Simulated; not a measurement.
# The potential across Ta(210)

A slab of Ta(210) between vacuum on both sides (PBE-D3(BJ), 18 × 8 k-points in the plane). The curve is the electrostatic potential energy of an electron, averaged over planes parallel to the surface; zero is the Fermi level.

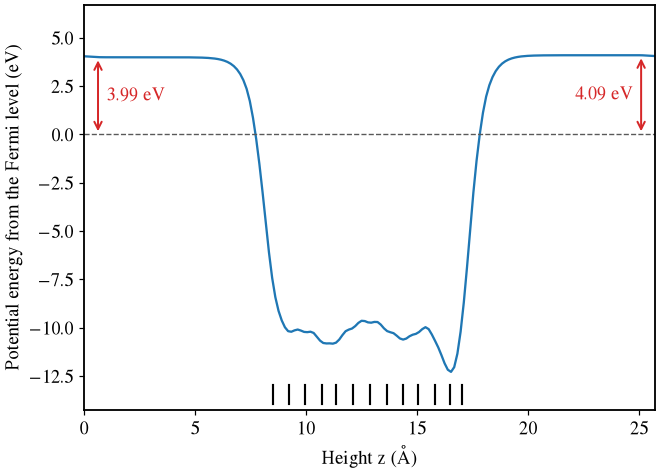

Away from the slab the potential is flat, and its height above the Fermi level is the work function: 4.09 eV on the upper face and 3.99 eV on the lower one. The difference of 0.10 eV is the step that the slab's dipole makes between its two sides. The ticks at the foot mark the 13 atomic layers, 8.5 Å from the first to the last. Near the lower face the layers keep the bulk's spacing, near the upper one they are relaxed. Near the atoms the curve depends on how their cores are smoothed; only its flat parts count here.

Values given without a source come from calculations.

The run (SCF and DOS, PBE-D3(BJ), Ta, 13 atoms, k-mesh 18×8×1, cutoff 420 eV) took 88 s on 4 threads of Intel Xeon 6975P-C (Granite Rapids), shared host.
